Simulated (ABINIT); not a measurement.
# Ba2C (Fm-3m): from the cell to the phonon bands

How does Ba2C (Fm-3m) vibrate, and is this structure a minimum?

Program: ABINIT 10.8.3. Level of theory: DFT PBE, scalar-relativistic, plane waves, PseudoDojo stringent norm-conserving pseudopotentials. Results are calculated unless marked as measured.

The structure was built from a prototype and need not be the compound's stable phase.

In doubt: a PseudoDojo file used here is known to give poor structures and forces, so the values of those runs are not to be relied on.

## 1. The structure

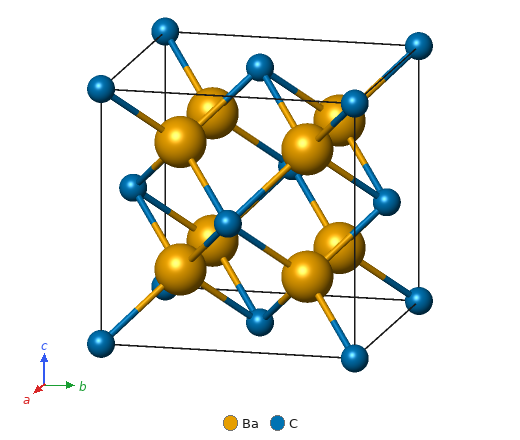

The starting structure, seen slightly off an axis (barium orange, carbon blue). This picture shows the conventional cell, with its axes. Some periodic images of atoms are drawn too.

## 2. A first look

A first run with smearing and empty bands tells whether the crystal has a gap, which decides between fixed occupations and smearing later on.

The input, probe.abi:

```
# ground state
tolvrs 1.0d-08
prtden 1
prtwf 1
prtpot 1

# basis, mesh and filling
ecut 37.0
ngkpt 4 4 4
nshiftk 1
shiftk 0.0 0.0 0.0
istwfk *1
occopt 7
tsmear 0.005
nband 19
nstep 100
diemac 9.0
prtebands 0
prtgsr 0
useylm 1

# cell and atoms
acell 10.45611703 10.45611703 10.45611703
rprim 
    0.0 0.7071067812 0.7071067812
    0.7071067812 0.0 0.7071067812
    0.7071067812 0.7071067812 0.0
ntypat 2
znucl 56 6
natom 3
typat 1 1 2
xred 
    0.25 0.25 0.25
    0.75 0.75 0.75
    0.0 0.0 0.0
pp_dirpath "./pseudo"
pseudos "Ba.upf, C.upf"
```

On the command line:

```
OMP_NUM_THREADS=1 mpirun -n 4 abinit probe.abi > probe.log
```

Numbers of over 12 decimals in the logs are rounded to 6 here.

probe.abo, the main output file:

```text
[banners, grids, parts of the stress and lines that vanish by symmetry left out]
- input  file    -> probe.abi
- output file    -> probe.abo
- root for input  files -> probei
[...]
Symmetries : space group Fm -3 m (#225); Bravais cF (face-center cubic)
[...]
mpw =        8728          nfft =      216000          nkpt =           8
[...]
== DATASET  1 ==================================================================
[...]
cutoff_energies: {ecut:  37.0, pawecutdg:  -1.0, }
[...]
ETOT  1  -61.406928898145    -6.141E+01 3.490E-02 4.839E+03
 ETOT  2  -60.531647781239     8.753E-01 1.573E-02 1.418E+04
 ETOT  3  -61.912425627453    -1.381E+00 3.507E-02 4.190E+01
 ETOT  4  -61.913377566791    -9.519E-04 4.357E-03 4.795E+01
 ETOT  5  -61.866057179159     4.732E-02 1.543E-03 5.155E+02
[...]
ETOT 17  -61.920060104226    -1.435E-11 1.847E-06 2.470E-08
 ETOT 18  -61.920060104228    -2.402E-12 2.457E-06 4.835E-09
 At SCF step   18       vres2   =  4.83E-09 < tolvrs=  1.00E-08 =>converged.
[...]
sigma(1 1)=  1.82152984E-04  sigma(3 2)=  0.00000000E+00
  sigma(2 2)=  1.82152984E-04  sigma(3 1)=  0.00000000E+00
  sigma(3 3)=  1.82152984E-04  sigma(2 1)=  0.00000000E+00
[...]
convergence: {deltae: -2.402E-12, res2:  4.835E-09, residm:  2.457E-06, diffor: null, }
etotal    :  -6.19200601E+01
[...]
sigma(1 1)=  1.82152984E-04  sigma(3 2)=  0.00000000E+00
  sigma(2 2)=  1.82152984E-04  sigma(3 1)=  0.00000000E+00
  sigma(3 3)=  1.82152984E-04  sigma(2 1)=  0.00000000E+00
[...]
- sigma(1 1)=  5.35912580E+00  sigma(3 2)=  0.00000000E+00
- sigma(2 2)=  5.35912580E+00  sigma(3 1)=  0.00000000E+00
- sigma(3 3)=  5.35912580E+00  sigma(2 1)=  0.00000000E+00
[...]
fcart     -6.6388141894E-31 -4.7420101353E-31 -9.4840202706E-32
           strten      1.8215298358E-04  1.8215298358E-04  1.8215298358E-04
================================================================================

[key lines of the parts left out:]
pressure_GPa:  -5.3591E+00
```

Run time: 22 s. Hardware: 4 MPI ranks of Arm Neoverse V2, shared host.

Numbers from this step:

- volume per atom: 39.93 Å³
- pressure: -5.359 GPa
- gap on the k-mesh: 0 eV

No gap opens on this mesh, so smearing is kept; the printed pressure holds the stress of the finite basis too.

## 3. Rough relaxation

The typed start is rough, so a first relaxation with smearing and loose thresholds takes it towards rest cheaply.

The input, prerelax.abi:

```
# relaxation
ionmov 2
optcell 2
dilatmx 1.15
chkdilatmx 0
ntime 40
tolmxf 3.0d-04
tolvrs 1.0d-10
prtwf 0
prtden 0
chksymtnons 0

# basis, mesh and filling
ecut 37.0
ecutsm 3.0
ngkpt 4 4 4
nshiftk 1
shiftk 0.0 0.0 0.0
istwfk *1
occopt 7
tsmear 0.005
nband 19
nstep 100
diemac 1000000.0
prtebands 0
prtgsr 0
useylm 1

# cell and atoms
acell 10.45611703 10.45611703 10.45611703
rprim 
    0.0 0.7071067812 0.7071067812
    0.7071067812 0.0 0.7071067812
    0.7071067812 0.7071067812 0.0
ntypat 2
znucl 56 6
natom 3
typat 1 1 2
xred 
    0.25 0.25 0.25
    0.75 0.75 0.75
    0.0 0.0 0.0
pp_dirpath "./pseudo"
pseudos "Ba.upf, C.upf"
```

On the command line:

```
OMP_NUM_THREADS=1 mpirun -n 4 abinit prerelax.abi > prerelax.log
```

prerelax.abo, the main output file:

```text
[banners, grids, parts of the stress and lines that vanish by symmetry left out]
- input  file    -> prerelax.abi
- output file    -> prerelax.abo
- root for input  files -> prerelaxi
[...]
Symmetries : space group Fm -3 m (#225); Bravais cF (face-center cubic)
[...]
mpw =       13323          nfft =      373248          nkpt =           8
[...]
== DATASET  1 ==================================================================
[...]
cutoff_energies: {ecut:  37.0, pawecutdg:  -1.0, }
[...]
ETOT  1  -61.412570340607    -6.141E+01 2.643E-02 8.369E+03
 ETOT  2  -60.775433733544     6.371E-01 1.296E-02 1.939E+04
 ETOT  3  -61.911739923139    -1.136E+00 5.435E-03 1.248E+02
 ETOT  4  -61.916607792798    -4.868E-03 2.753E-03 4.951E+01
 ETOT  5  -61.867558560822     4.905E-02 1.547E-03 8.648E+02
[...]
At SCF step   19       vres2   =  5.36E-11 < tolvrs=  1.00E-10 =>converged.
[...]
ETOT 14  -61.945559071602    -4.547E-13 1.814E-06 2.839E-11
 At SCF step   14       vres2   =  2.84E-11 < tolvrs=  1.00E-10 =>converged.
[...]
sigma(1 1)= -1.88410160E-06  sigma(3 2)=  0.00000000E+00
  sigma(2 2)= -1.88410160E-06  sigma(3 1)=  0.00000000E+00
  sigma(3 3)= -1.88410160E-06  sigma(2 1)=  0.00000000E+00
[...]
convergence: {deltae: -4.547E-13, res2:  2.839E-11, residm:  1.814E-06, diffor: null, }
etotal    :  -6.19455591E+01
[...]
At Broyd/MD step   6, gradients are converged :
[...]
sigma(1 1)= -1.88410160E-06  sigma(3 2)=  0.00000000E+00
  sigma(2 2)= -1.88410160E-06  sigma(3 1)=  0.00000000E+00
  sigma(3 3)= -1.88410160E-06  sigma(2 1)=  0.00000000E+00
[...]
- sigma(1 1)= -5.54321829E-02  sigma(3 2)=  0.00000000E+00
- sigma(2 2)= -5.54321829E-02  sigma(3 1)=  0.00000000E+00
- sigma(3 3)= -5.54321829E-02  sigma(2 1)=  0.00000000E+00
[...]
fcart     -6.5826589457E-32  6.5826589457E-32 -6.5826589457E-32
           strten     -1.8841016026E-06 -1.8841016026E-06 -1.8841016026E-06
================================================================================

[key lines of the parts left out:]
pressure_GPa:   5.5432E-02
Total energy (etotal) [Ha]= -6.19455590716023E+01
```

Run time: 3.6 min. Hardware: 4 MPI ranks; 14 min of CPU time.

The steps of the relaxation:

| step | energy less that of the first step (eV) | largest force (eV/Å) | volume (Å³) |
| --- | --- | --- | --- |
| 1 | 0.0000 | 0.0000 | 119.78 |
| 2 | -0.0635 | 0.0000 | 117.85 |
| 3 | -0.3111 | 0.0000 | 72.20 |
| 4 | -0.6488 | 0.0000 | 94.49 |
| 5 | -0.6939 | 0.0000 | 89.18 |
| 6 | -0.6966 | 0.0000 | 87.46 |

```csv
"conventional cell, symmetrised",before,after,change
a (Å),7.825,7.046,-10.0 %
b (Å),7.825,7.046,-10.0 %
c (Å),7.825,7.046,-10.0 %
volume (Å³/atom),39.93,29.15,-27.0 %
```

The relaxed structure:

```xyz
3
Lattice="0.0000 3.5231 3.5231 3.5231 0.0000 3.5231 3.5231 3.5231 0.0000" Properties=species:S:1:pos:R:3 pbc="T T T"
Ba    1.7616    1.7616    1.7616
Ba    5.2847    5.2847    5.2847
C     0.0000    0.0000    0.0000
```

Numbers from this step:

- volume per atom: 29.15 Å³
- pressure: 0.05543 GPa

The volume changes by -27.0 % in this run and stands -27.0 % from the first cell.

## 4. Rough relaxation

The cell changed much, so the rough relaxation is repeated on a basis made for the new cell.

Edit prerelax.abi of step 3 so:

```diff
@@ -29,3 +29,3 @@
 # cell and atoms
-acell 10.45611703 10.45611703 10.45611703
+acell 9.415460633 9.415460633 9.415460633
 rprim
```

prerelax.abo, the main output file:

```text
[banners, grids, parts of the stress and lines that vanish by symmetry left out]
- input  file    -> prerelax.abi
- output file    -> prerelax.abo
- root for input  files -> prerelaxi
[...]
Symmetries : space group Fm -3 m (#225); Bravais cF (face-center cubic)
[...]
mpw =        9684          nfft =      216000          nkpt =           8
[...]
== DATASET  1 ==================================================================
[...]
cutoff_energies: {ecut:  37.0, pawecutdg:  -1.0, }
[...]
ETOT  1  -61.477649061379    -6.148E+01 2.451E-02 5.326E+03
 ETOT  2  -60.944712312837     5.329E-01 2.674E-02 1.141E+04
 ETOT  3  -61.934973156947    -9.903E-01 7.712E-03 1.077E+02
 ETOT  4  -61.943736224078    -8.763E-03 2.151E-03 2.719E+01
 ETOT  5  -61.892939308333     5.080E-02 1.768E-02 5.686E+02
[...]
ETOT 18  -61.945559073954    -2.359E-12 4.669E-05 5.715E-10
 ETOT 19  -61.945559073951     3.190E-12 9.742E-05 5.977E-11
 At SCF step   19       vres2   =  5.98E-11 < tolvrs=  1.00E-10 =>converged.
[...]
sigma(1 1)= -1.88421589E-06  sigma(3 2)=  0.00000000E+00
  sigma(2 2)= -1.88421589E-06  sigma(3 1)=  0.00000000E+00
  sigma(3 3)= -1.88421589E-06  sigma(2 1)=  0.00000000E+00
[...]
convergence: {deltae:  3.190E-12, res2:  5.977E-11, residm:  9.742E-05, diffor: null, }
etotal    :  -6.19455591E+01
[...]
At Broyd/MD step   1, gradients are converged :
[...]
sigma(1 1)= -1.88421589E-06  sigma(3 2)=  0.00000000E+00
  sigma(2 2)= -1.88421589E-06  sigma(3 1)=  0.00000000E+00
  sigma(3 3)= -1.88421589E-06  sigma(2 1)=  0.00000000E+00
[...]
- sigma(1 1)= -5.54355453E-02  sigma(3 2)=  0.00000000E+00
- sigma(2 2)= -5.54355453E-02  sigma(3 1)=  0.00000000E+00
- sigma(3 3)= -5.54355453E-02  sigma(2 1)=  0.00000000E+00
[...]
fcart      1.4481849681E-31 -6.5826589458E-32  1.3165317892E-32
           strten     -1.8842158861E-06 -1.8842158861E-06 -1.8842158861E-06
================================================================================

[key lines of the parts left out:]
pressure_GPa:   5.5436E-02
Total energy (etotal) [Ha]= -6.19455590739509E+01
```

Run time: 24 s. Hardware: 4 MPI ranks; 97 s of CPU time.

Little changed from the start: no atom moved by 0.005 Å and no cell edge by 0.1 %.

Read from the output:

| Property | Result |
| --- | --- |
| pressure | 0.05544 GPa |

The volume changes by +0.0 % in this run and stands -27.0 % from the first cell.

## 5. Relaxing the cell and atoms

The harmonic expansion needs vanishing forces, and a free crystal bears no stress, so cell and atoms are brought to rest. Stress is more sensitive to the basis than forces are: the last 3 Ha under the cutoff are smoothed with ecutsm, and the cutoff is raised above that of the later runs.

relax.abi, as its differences from prerelax.abi of step 4:

```diff
@@ -3,7 +3,6 @@
 optcell 2
-dilatmx 1.15
-chkdilatmx 0
+dilatmx 1.08
 ntime 40
-tolmxf 3.0d-04
-tolvrs 1.0d-10
+tolmxf 1.0d-05
+tolvrs 1.0d-14
 prtwf 0
@@ -13,5 +12,5 @@
 # basis, mesh and filling
-ecut 37.0
+ecut 46.0
 ecutsm 3.0
-ngkpt 4 4 4
+ngkpt 6 6 6
 nshiftk 1
@@ -20,3 +19,3 @@
 occopt 7
-tsmear 0.005
+tsmear 0.01
 nband 19
```

On the command line:

```
OMP_NUM_THREADS=1 mpirun -n 4 abinit relax.abi > relax.log
```

relax.abo, the main output file:

```text
[banners, grids, parts of the stress and lines that vanish by symmetry left out]
- input  file    -> relax.abi
- output file    -> relax.abo
- root for input  files -> relaxi
[...]
Symmetries : space group Fm -3 m (#225); Bravais cF (face-center cubic)
[...]
mpw =       11117          nfft =      262144          nkpt =          16
[...]
== DATASET  1 ==================================================================
[...]
cutoff_energies: {ecut:  46.0, pawecutdg:  -1.0, }
[...]
ETOT  1  -61.471291997450    -6.147E+01 4.897E-02 6.445E+03
 ETOT  2  -60.977528242394     4.938E-01 2.974E-02 1.350E+04
 ETOT  3  -61.937606600694    -9.601E-01 7.408E-03 1.107E+02
 ETOT  4  -61.944743496623    -7.137E-03 5.459E-03 3.119E+01
 ETOT  5  -61.895498372144     4.925E-02 1.688E-02 6.663E+02
[...]
At SCF step   23       vres2   =  5.62E-15 < tolvrs=  1.00E-14 =>converged.
[...]
sigma(1 1)=  4.33745521E-06  sigma(3 2)=  0.00000000E+00
  sigma(2 2)=  4.33745521E-06  sigma(3 1)=  0.00000000E+00
  sigma(3 3)=  4.33745521E-06  sigma(2 1)=  0.00000000E+00
[...]
convergence: {deltae:  2.451E-12, res2:  5.624E-15, residm:  4.363E-05, diffor: null, }
etotal    :  -6.19466323E+01
[...]
ETOT  1  -61.946630609607    -6.195E+01 3.970E-05 3.613E-02
[...]
At SCF step   15       vres2   =  4.04E-16 < tolvrs=  1.00E-14 =>converged.
[...]
sigma(1 1)=  3.90592226E-06  sigma(3 2)=  0.00000000E+00
  sigma(2 2)=  3.90592226E-06  sigma(3 1)=  0.00000000E+00
  sigma(3 3)=  3.90592226E-06  sigma(2 1)=  0.00000000E+00
[...]
convergence: {deltae: -1.798E-12, res2:  4.038E-16, residm:  6.886E-06, diffor: null, }
etotal    :  -6.19466332E+01
[...]
ETOT  1  -61.946427112295    -6.195E+01 5.435E-03 2.888E+00
[...]
ETOT 14  -61.946637283710     2.998E-12 2.571E-06 4.416E-13
 ETOT 15  -61.946637283714    -3.951E-12 6.953E-06 7.444E-15
 At SCF step   15       vres2   =  7.44E-15 < tolvrs=  1.00E-14 =>converged.
[...]
sigma(1 1)= -2.12842878E-08  sigma(3 2)=  0.00000000E+00
  sigma(2 2)= -2.12842878E-08  sigma(3 1)=  0.00000000E+00
  sigma(3 3)= -2.12842878E-08  sigma(2 1)=  0.00000000E+00
[...]
convergence: {deltae: -3.951E-12, res2:  7.444E-15, residm:  6.953E-06, diffor: null, }
etotal    :  -6.19466373E+01
[...]
At Broyd/MD step   3, gradients are converged :
[...]
sigma(1 1)= -2.12842878E-08  sigma(3 2)=  0.00000000E+00
  sigma(2 2)= -2.12842878E-08  sigma(3 1)=  0.00000000E+00
  sigma(3 3)= -2.12842878E-08  sigma(2 1)=  0.00000000E+00
[...]
- sigma(1 1)= -6.26205367E-04  sigma(3 2)=  0.00000000E+00
- sigma(2 2)= -6.26205367E-04  sigma(3 1)=  0.00000000E+00
- sigma(3 3)= -6.26205367E-04  sigma(2 1)=  0.00000000E+00
[...]
fcart      3.9547496079E-32 -3.9547496079E-32  3.9547496079E-32
           strten     -2.1284287806E-08 -2.1284287804E-08 -2.1284287804E-08
================================================================================

[key lines of the parts left out:]
pressure_GPa:   6.2621E-04
Total energy (etotal) [Ha]= -6.19466372837144E+01
```

Run time: 2 min. Hardware: 4 MPI ranks.

Step by step:

```csv
step,energy less that of the first step (eV),largest force (eV/Å),volume (Å³)
1,0.0000,0.0000,87.46
2,0.0000,0.0000,87.43
3,-0.0001,0.0000,87.12
```

```csv
"conventional cell, symmetrised",before,after,change
a (Å),7.046,7.037,-0.1 %
b (Å),7.046,7.037,-0.1 %
c (Å),7.046,7.037,-0.1 %
volume (Å³/atom),29.15,29.04,-0.4 %
```

Final coordinates:

```cif
data_structure
_symmetry_space_group_name_H-M 'P 1'
_symmetry_Int_Tables_number 1
_cell_length_a 4.9760
_cell_length_b 4.9760
_cell_length_c 4.9760
_cell_angle_alpha 60.000
_cell_angle_beta 60.000
_cell_angle_gamma 60.000
_cell_volume 87.12
loop_
_atom_site_label
_atom_site_type_symbol
_atom_site_fract_x
_atom_site_fract_y
_atom_site_fract_z
_atom_site_occupancy
Ba1 Ba 0.25000 0.25000 0.25000 1
Ba2 Ba 0.75000 0.75000 0.75000 1
C3 C 0.00000 0.00000 0.00000 1
```

Numbers from this step:

```yaml
volume_per_atom: 29.04 Å³
pressure: 6.26e-4 GPa
```

The volume changes by -0.4 % in this run and stands -27.3 % from the first cell.

## 6. Self-consistent run for the response

The response is built on these wavefunctions, so the potential is converged far more tightly than an energy would need. Smearing stays on, as the first look found no gap above 0.3 eV.

The input, gs.abi:

```
# ground state
tolvrs 1.0d-16
prtden 1
prtwf 1
prtpot 1

# basis, mesh and filling
ecut 37.0
ngkpt 6 6 6
nshiftk 1
shiftk 0.0 0.0 0.0
istwfk *1
occopt 7
tsmear 0.01
nband 19
nstep 100
diemac 1000000.0
prtebands 0
prtgsr 0
useylm 1

# cell and atoms
acell 9.403189427 9.403189427 9.403189427
rprim 
    0.0 0.7071067812 0.7071067812
    0.7071067812 0.0 0.7071067812
    0.7071067812 0.7071067812 0.0
ntypat 2
znucl 56 6
natom 3
typat 1 1 2
xred 
    0.25 0.25 0.25
    0.75 0.75 0.75
    0.0 0.0 0.0
pp_dirpath "./pseudo"
pseudos "Ba.upf, C.upf"
```

On the command line:

```
OMP_NUM_THREADS=1 mpirun -n 4 abinit gs.abi > gs.log
```

gs.abo, the main output file:

```text
[banners, grids, parts of the stress and lines that vanish by symmetry left out]
- input  file    -> gs.abi
- output file    -> gs.abo
- root for input  files -> gsi
[...]
Symmetries : space group Fm -3 m (#225); Bravais cF (face-center cubic)
[...]
mpw =        6346          nfft =      157464          nkpt =          16
[...]
== DATASET  1 ==================================================================
[...]
cutoff_energies: {ecut:  37.0, pawecutdg:  -1.0, }
[...]
ETOT  1  -61.481677955777    -6.148E+01 3.341E-02 3.862E+03
 ETOT  2  -60.984490255025     4.972E-01 3.439E-02 8.068E+03
 ETOT  3  -61.937238107857    -9.527E-01 9.154E-03 6.761E+01
 ETOT  4  -61.944662845723    -7.425E-03 2.680E-03 1.855E+01
 ETOT  5  -61.896683494968     4.798E-02 1.124E-02 3.891E+02
[...]
ETOT 25  -61.946498735870     6.892E-13 3.252E-05 3.965E-16
 ETOT 26  -61.946498735871    -3.766E-13 1.984E-05 1.945E-18
 At SCF step   26       vres2   =  1.95E-18 < tolvrs=  1.00E-16 =>converged.
[...]
sigma(1 1)=  2.30987247E-06  sigma(3 2)=  0.00000000E+00
  sigma(2 2)=  2.30987247E-06  sigma(3 1)=  0.00000000E+00
  sigma(3 3)=  2.30987247E-06  sigma(2 1)=  0.00000000E+00
[...]
convergence: {deltae: -3.766E-13, res2:  1.945E-18, residm:  1.984E-05, diffor: null, }
etotal    :  -6.19464987E+01
[...]
sigma(1 1)=  2.30987247E-06  sigma(3 2)=  0.00000000E+00
  sigma(2 2)=  2.30987247E-06  sigma(3 1)=  0.00000000E+00
  sigma(3 3)=  2.30987247E-06  sigma(2 1)=  0.00000000E+00
[...]
- sigma(1 1)=  6.79587945E-02  sigma(3 2)=  0.00000000E+00
- sigma(2 2)=  6.79587945E-02  sigma(3 1)=  0.00000000E+00
- sigma(3 3)=  6.79587945E-02  sigma(2 1)=  0.00000000E+00
[...]
fcart     -0.0000000000E+00 -0.0000000000E+00 -0.0000000000E+00
           strten      2.3098724747E-06  2.3098724747E-06  2.3098724747E-06
================================================================================

[key lines of the parts left out:]
pressure_GPa:  -6.7959E-02
```

Wall time 43 s (4 MPI ranks); 2.8 min of CPU time.

Read from the output:

```
pressure : -0.06796 GPa
```

The cell stands at -0.068 GPa, close enough for phonons.

(Continued in part 2 of 3.)

[Host names and launcher messages were left out of these logs when they were recorded.]

[Logs are printed without paths, hosts, clocks, repeated set-up lines and the standing remarks that a program may print on its own settings, such as how far it seeks lower states.]

[Hosts, paths, dates, database ids (printed as entryN), source tags and the programs' standing remarks are cut or masked in the printed files.]
